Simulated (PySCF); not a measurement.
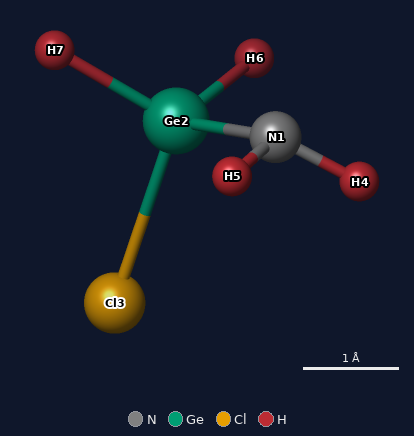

**Figure 1.** The input geometry (ball-and-stick view, seen at a tilt; atoms are numbered from 1 in the order of the input). Sticks mark near contacts. Bond lengths as drawn: Cl–Ge 2.18 Å, Ge–H 1.53 Å, Ge–N 1.82 Å and H–N 1.01 Å.

GeNH$_{4}$Cl: single-point calculation

GeNH$_{4}$Cl, computed with CCSD(T)/6-311G**, RHF, sfX2C (PySCF 2.14.0).

The geometry comes from this level: PBE0-D4/def2-TZVP.

The input (job.py)
```python
# [NH2][GeH2][Cl]
from pyscf import gto, cc

mol = gto.M(
    atom='''
N       -0.792900       0.515500      -0.722700
Ge       0.579900       0.003300       0.353200
Cl       0.394500      -2.054600       1.034500
H       -1.700900       0.526800      -0.279600
H       -0.858900       0.014700      -1.597700
H        0.559300       0.864900       1.617200
H        1.880200       0.061300      -0.450600
''',
    verbose=4,
    basis='6-311g**',
    max_memory=1860,
)

hf = mol.RHF()
hf = hf.x2c()
hf.kernel()

mycc = cc.CCSD(hf, frozen=15)
mycc.kernel()
e_t = mycc.ccsd_t()
e_final = mycc.e_tot + e_t
print(f'total energy: {e_final:.8f} hartree')
dip = hf.dip_moment()
pop, q = hf.mulliken_pop()
```

Launched with:
```bash
OMP_NUM_THREADS=1 python job.py
```

What the program printed
```
PySCF version 2.14.0

[INPUT] num. atoms = 7
[INPUT] num. electrons = 60
[INPUT] charge = 0
[INPUT] spin (= nelec alpha-beta = 2S) = 0
[INPUT] symmetry False subgroup None
[INPUT] Mole.unit = angstrom
[INPUT] Symbol           X                Y                Z      unit          X                Y                Z       unit  Magmom
[INPUT]  1 N     -0.792900000000   0.515500000000  -0.722700000000 AA   -1.498363844168   0.974153817213  -1.365705070223 Bohr   0.0
[INPUT]  2 Ge     0.579900000000   0.003300000000   0.353200000000 AA    1.095852179635   0.006236096211   0.667451267196 Bohr   0.0
[INPUT]  3 Cl     0.394500000000  -2.054600000000   1.034500000000 AA    0.745496956141  -3.882631295531   1.954921675863 Bohr   0.0
[INPUT]  4 H     -1.700900000000   0.526800000000  -0.279600000000 AA   -3.214235165273   0.995507722421  -0.528367424428 Bohr   0.0
[INPUT]  5 H     -0.858900000000   0.014700000000  -1.597700000000 AA   -1.623085768389   0.027778974031  -3.019215429218 Bohr   0.0
[INPUT]  6 H      0.559300000000   0.864900000000   1.617200000000 AA    1.056923821469   1.634424125136   3.056065088647 Bohr   0.0
[INPUT]  7 H      1.880200000000   0.061300000000  -0.450600000000 AA    3.553063059407   0.115840211436  -0.851510591729 Bohr   0.0

nuclear repulsion = 274.823479910061
number of shells = 54
number of NR pGTOs = 195
number of NR cGTOs = 112
basis = 6-311g**
ecp = {}

******** <class 'pyscf.x2c.sfx2c1e.sfX2C1eRHF'> ********
method = sfX2C1eRHF
initial guess = minao
damping factor = 0
level_shift factor = 0
DIIS = <class 'pyscf.scf.diis.CDIIS'>
diis_start_cycle = 1
diis_space = 8
diis_damp = 0
SCF conv_tol = 1e-09
SCF conv_tol_grad = None
SCF max_cycles = 50
direct_scf = True
direct_scf_tol = 1e-13

******** <class 'pyscf.x2c.sfx2c1e.SpinFreeX2CHelper'> ********
approx = 1e
xuncontract = 1
Set gradient conv threshold to 3.16228e-05
Initial guess from minao.
init E= -2612.18872600224
  HOMO = -0.312990584033921  LUMO = 0.0585790168288487  gap/eV = 10.11092
cycle= 1 E= -2612.30922409384  delta_E= -0.12  |g|= 0.431  |ddm|= 1.92
  HOMO = -0.404350108918168  LUMO = 0.101184429949345  gap/eV = 13.75630
cycle= 2 E= -2612.34870961753  delta_E= -0.0395  |g|= 0.267  |ddm|= 0.541
  HOMO = -0.420538968341327  LUMO = 0.11348213243099  gap/eV = 14.53145
cycle= 3 E= -2612.35674636639  delta_E= -0.00804  |g|= 0.0511  |ddm|= 0.149
  HOMO = -0.419436386723044  LUMO = 0.118332145321766  gap/eV = 14.63343
cycle= 4 E= -2612.35729983546  delta_E= -0.000553  |g|= 0.0143  |ddm|= 0.0536
  HOMO = -0.418611572733256  LUMO = 0.118477131446735  gap/eV = 14.61493
cycle= 5 E= -2612.3573782262  delta_E= -7.84e-05  |g|= 0.00302  |ddm|= 0.0229
  HOMO = -0.419137526236632  LUMO = 0.118380034833201  gap/eV = 14.62660
cycle= 6 E= -2612.35738442067  delta_E= -6.19e-06  |g|= 0.000978  |ddm|= 0.00671
  HOMO = -0.419102143112887  LUMO = 0.118422662050527  gap/eV = 14.62679
cycle= 7 E= -2612.35738518346  delta_E= -7.63e-07  |g|= 0.000375  |ddm|= 0.00228
  HOMO = -0.41923079121562  LUMO = 0.118399636556747  gap/eV = 14.62967
cycle= 8 E= -2612.35738527691  delta_E= -9.35e-08  |g|= 0.000136  |ddm|= 0.000782
  HOMO = -0.419221861839295  LUMO = 0.118404353718897  gap/eV = 14.62955
cycle= 9 E= -2612.35738528637  delta_E= -9.46e-09  |g|= 2.56e-05  |ddm|= 0.000257
  HOMO = -0.419222178086665  LUMO = 0.11840507152981  gap/eV = 14.62958
cycle= 10 E= -2612.3573852868  delta_E= -4.28e-10  |g|= 8.09e-06  |ddm|= 5.27e-05
  HOMO = -0.41922292896901  LUMO = 0.118404648496616  gap/eV = 14.62959
Extra cycle  E= -2612.35738528684  delta_E= -4.23e-11  |g|= 3.68e-06  |ddm|= 1.45e-05
converged SCF energy = -2612.35738528684

******** <class 'pyscf.cc.ccsd.CCSD'> ********
CC2 = 0
CCSD nocc = 15, nmo = 97
frozen orbitals 15
max_cycle = 50
direct = 0
conv_tol = 1e-07
conv_tol_normt = 1e-05
diis_space = 6
diis_start_cycle = 0
diis_start_energy_diff = 1e+09
Init t2, MP2 energy = -2612.93729351972  E_corr(MP2) -0.579908232882966
Init E_corr(CCSD) = -0.579908232890015
cycle = 1  E_corr(CCSD) = -0.583839181846063  dE = -0.00393094896  norm(t1,t2) = 0.0594015
cycle = 2  E_corr(CCSD) = -0.600448159342611  dE = -0.0166089775  norm(t1,t2) = 0.017559
cycle = 3  E_corr(CCSD) = -0.601030433159703  dE = -0.000582273817  norm(t1,t2) = 0.00819231
cycle = 4  E_corr(CCSD) = -0.603055468903769  dE = -0.00202503574  norm(t1,t2) = 0.00310626
cycle = 5  E_corr(CCSD) = -0.603064638773622  dE = -9.16986985e-06  norm(t1,t2) = 0.000863524
cycle = 6  E_corr(CCSD) = -0.602952669170316  dE = 0.000111969603  norm(t1,t2) = 0.00031281
cycle = 7  E_corr(CCSD) = -0.602954728972401  dE = -2.05980208e-06  norm(t1,t2) = 0.000126395
cycle = 8  E_corr(CCSD) = -0.602962619120804  dE = -7.8901484e-06  norm(t1,t2) = 3.425e-05
cycle = 9  E_corr(CCSD) = -0.602960548735273  dE = 2.07038553e-06  norm(t1,t2) = 1.25095e-05
cycle = 10  E_corr(CCSD) = -0.602960851862545  dE = -3.03127272e-07  norm(t1,t2) = 4.27247e-06
cycle = 11  E_corr(CCSD) = -0.602960666466886  dE = 1.85395659e-07  norm(t1,t2) = 1.36804e-06
cycle = 12  E_corr(CCSD) = -0.602960662344906  dE = 4.1219802e-09  norm(t1,t2) = 5.73336e-07
```

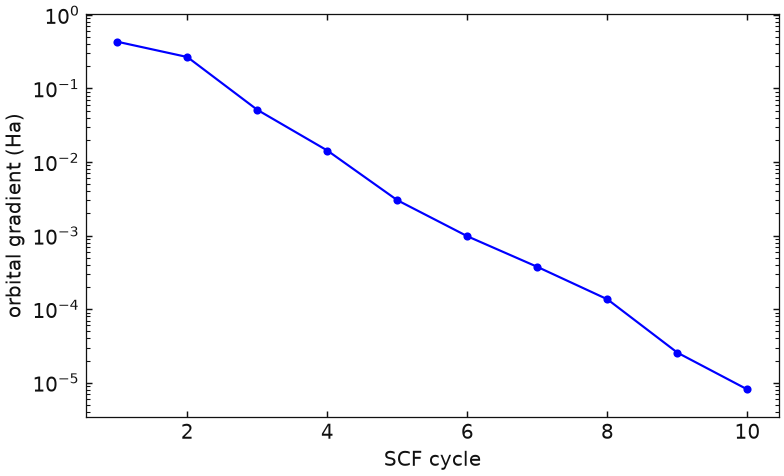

**Figure 2.** Convergence of the self-consistent field: orbital gradient against the SCF cycle. The residual falls at every step.

```
CCSD converged
E(CCSD) = -2612.960345949185  E_corr = -0.6029606623449056
CCSD(T) correction = -0.017610554309872
total energy: -2612.97795650 hartree
Dipole moment(X, Y, Z, Debye): -0.57086,  1.56569, -0.97340
 ** Mulliken pop  **
pop of  0 N 1s            1.10157
pop of  0 N 2s            0.89342
pop of  0 N 3s            0.82961
pop of  0 N 4s            0.74905
pop of  0 N 2px           0.22741
pop of  0 N 2py           0.29155
pop of  0 N 2pz           0.22633
pop of  0 N 3px           0.58289
pop of  0 N 3py           0.67244
pop of  0 N 3pz           0.57271
pop of  0 N 4px           0.42081
pop of  0 N 4py           0.74814
pop of  0 N 4pz           0.42477
pop of  0 N 3dxy          0.00126
pop of  0 N 3dyz          0.00589
pop of  0 N 3dz^2         0.00181
pop of  0 N 3dxz          0.00541
pop of  0 N 3dx2-y2       0.00446
pop of  1 Ge 1s           0.87442
pop of  1 Ge 2s           1.07497
pop of  1 Ge 3s           1.13148
pop of  1 Ge 4s           0.85253
pop of  1 Ge 5s           0.91266
pop of  1 Ge 6s           1.12594
pop of  1 Ge 7s           0.95978
pop of  1 Ge 8s           0.10823
pop of  1 Ge 2px          0.18127
pop of  1 Ge 2py          0.18109
pop of  1 Ge 2pz          0.18128
pop of  1 Ge 3px          1.81404
pop of  1 Ge 3py          1.81418
pop of  1 Ge 3pz          1.81404
pop of  1 Ge 4px          1.53000
pop of  1 Ge 4py          1.52246
pop of  1 Ge 4pz          1.53023
pop of  1 Ge 5px          0.46257
pop of  1 Ge 5py          0.46760
pop of  1 Ge 5pz          0.46251
pop of  1 Ge 6px          0.29852
pop of  1 Ge 6py          0.22220
pop of  1 Ge 6pz          0.29871
pop of  1 Ge 7px          0.28745
pop of  1 Ge 7py          0.28395
pop of  1 Ge 7pz          0.33218
pop of  1 Ge 8px          0.04486
pop of  1 Ge 8py          0.03698
pop of  1 Ge 8pz          0.04630
pop of  1 Ge 3dxy         1.62697
pop of  1 Ge 3dyz         1.63039
pop of  1 Ge 3dz^2        1.62622
pop of  1 Ge 3dxz         1.62952
pop of  1 Ge 3dx2-y2      1.63074
pop of  1 Ge 4dxy         0.36335
pop of  1 Ge 4dyz         0.36391
pop of  1 Ge 4dz^2        0.36378
pop of  1 Ge 4dxz         0.36546
pop of  1 Ge 4dx2-y2      0.36469
pop of  1 Ge 5dxy         0.05108
pop of  1 Ge 5dyz         0.08336
pop of  1 Ge 5dz^2        0.04531
pop of  1 Ge 5dxz         0.05448
pop of  1 Ge 5dx2-y2      0.08240
pop of  2 Cl 1s           0.80777
pop of  2 Cl 2s           1.15532
pop of  2 Cl 3s           0.92939
pop of  2 Cl 4s           1.05832
pop of  2 Cl 5s           0.98055
pop of  2 Cl 6s           1.04067
pop of  2 Cl 2px          2.48455
pop of  2 Cl 2py          2.47164
pop of  2 Cl 2pz          2.48339
pop of  2 Cl 3px         -0.50755
pop of  2 Cl 3py         -0.49918
pop of  2 Cl 3pz         -0.50679
pop of  2 Cl 4px          0.34839
pop of  2 Cl 4py          0.29790
pop of  2 Cl 4pz          0.34376
pop of  2 Cl 5px          1.09800
pop of  2 Cl 5py          0.93244
pop of  2 Cl 5pz          1.08333
pop of  2 Cl 6px          0.52305
pop of  2 Cl 6py          0.32239
pop of  2 Cl 6pz          0.50181
pop of  2 Cl 3dxy         0.00159
pop of  2 Cl 3dyz         0.00365
pop of  2 Cl 3dz^2        0.00159
pop of  2 Cl 3dxz         0.00022
pop of  2 Cl 3dx2-y2      0.00585
pop of  3 H 1s            0.26377
pop of  3 H 2s            0.41117
pop of  3 H 3s            0.04751
pop of  3 H 2px           0.02110
pop of  3 H 2py           0.01311
pop of  3 H 2pz           0.01142
pop of  4 H 1s            0.26379
pop of  4 H 2s            0.41115
pop of  4 H 3s            0.04749
pop of  4 H 2px           0.00805
pop of  4 H 2py           0.01697
pop of  4 H 2pz           0.02060
pop of  5 H 1s            0.22883
pop of  5 H 2s            0.59244
pop of  5 H 3s            0.26997
pop of  5 H 2px           0.00072
pop of  5 H 2py           0.00380
pop of  5 H 2pz           0.00834
pop of  6 H 1s            0.22884
pop of  6 H 2s            0.59245
pop of  6 H 3s            0.26994
pop of  6 H 2px           0.00881
pop of  6 H 2py           0.00032
pop of  6 H 2pz           0.00373
 ** Mulliken atomic charges  **
charge of    0N =     -0.75954
charge of    1Ge =      0.86591
charge of    2Cl =     -0.36205
charge of    3H =      0.23193
charge of    4H =      0.23193
charge of    5H =     -0.10409
charge of    6H =     -0.10409
```

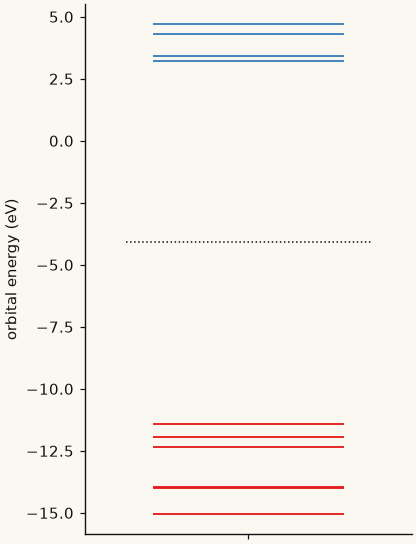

**Figure 3.** Orbital energies near the frontier (SCF reference); the dotted line parts filled from empty levels, and levels within 0.02 eV of each other stand side by side. Highest filled −11.41 eV, lowest empty 3.22 eV, 14.63 eV apart.

Summary

```json
{"quantity": "outcome", "value": "converged"}
{"quantity": "total energy", "value": "−2612.977957 hartree"}
{"quantity": "SCF energy", "value": "−2612.357385 hartree"}
{"quantity": "correlation energy", "value": "−0.620571 hartree"}
{"quantity": "(T) correction", "value": "−0.017611 hartree"}
{"quantity": "basis functions", "value": "112"}
{"quantity": "T1 diagnostic", "value": "0.010"}
{"quantity": "HOMO of the SCF reference", "value": "−11.41 eV"}
{"quantity": "LUMO of the SCF reference", "value": "3.22 eV"}
{"quantity": "hardware", "value": "1 thread of Intel Xeon @ 2.50GHz (Skylake/Cascade Lake), 189 GiB of memory available, shared host"}
{"quantity": "wall time", "value": "1.9 min"}
{"quantity": "peak memory", "value": "0.86 GiB"}
```
